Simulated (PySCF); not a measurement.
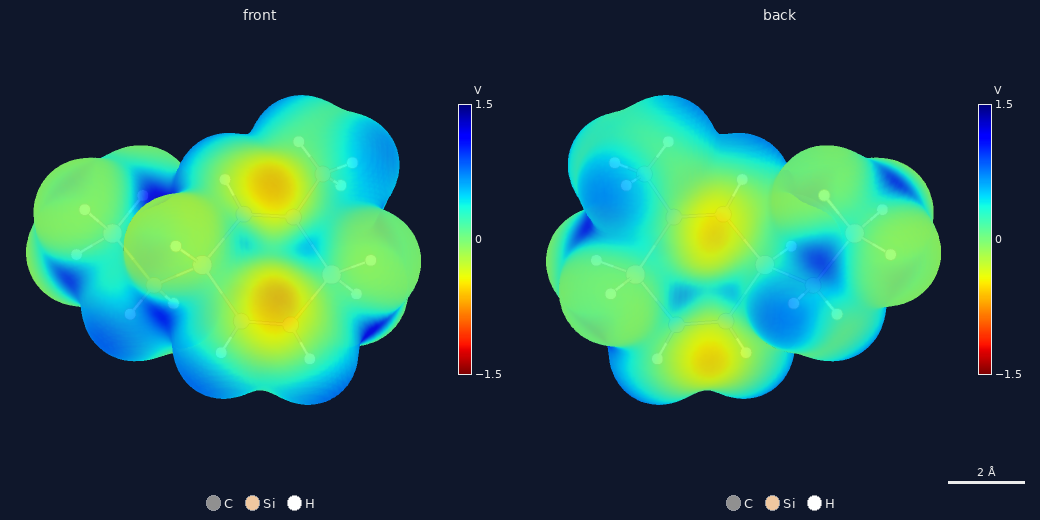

Figure 1: C6H14Si3. The molecular electrostatic potential painted on the density surface at 0.002 e/bohr³, seen from the front and from behind; red is negative and blue positive.

Geometry: GFN2-xTB.

These are results of PBE0/pcSseg-1, SCF density, gas phase, non-relativistic in PySCF, not measurements.

```xyz
23

C    -2.3025    2.0836    0.3103
C    -1.5341    0.8403   -0.0275
C    -0.2475    0.8920   -0.3755
Si    0.8401   -0.5729   -0.8112
C     2.2890   -0.7163    0.4233
Si    3.3908    0.8188    0.5712
C    -0.1645   -2.1656   -0.7517
C    -1.4466   -2.2363   -0.4039
Si   -2.5126   -0.7704    0.0819
H    -3.1781    2.1704   -0.3322
H    -2.6589    2.0346    1.3391
H    -1.6912    2.9777    0.1944
H     0.2350    1.8665   -0.4126
H     1.3762   -0.4046   -2.1786
H     2.9091   -1.5630    0.1270
H     1.8936   -0.9625    1.4097
H     3.9680    1.1439   -0.7353
H     4.4779    0.5560    1.5212
H     2.6149    1.9615    1.0582
H     0.3575   -3.0810   -1.0164
H    -1.9392   -3.2046   -0.3941
H    -3.6759   -0.6908   -0.8195
H    -3.0058   -0.9503    1.4599
```

Question: Where is the surface potential most negative and most positive?

Answer: The most negative region (about −0.6 V) lies over the π face of C2, C3, C7 and C8, the most positive (about +1.1 V) over Si4, Si6 and Si9.

Question: What dipole moment does the calculation give?

Answer: Its dipole moment is 0.59 D.

Time and hardware: the PBE0/pcSseg-1 NMR shielding run behind this (23 atoms in its input) needed 2.1 min of wall time on one thread of Arm Neoverse N1, with a peak memory of 1.1 GiB. The host was shared, so the time is rough.
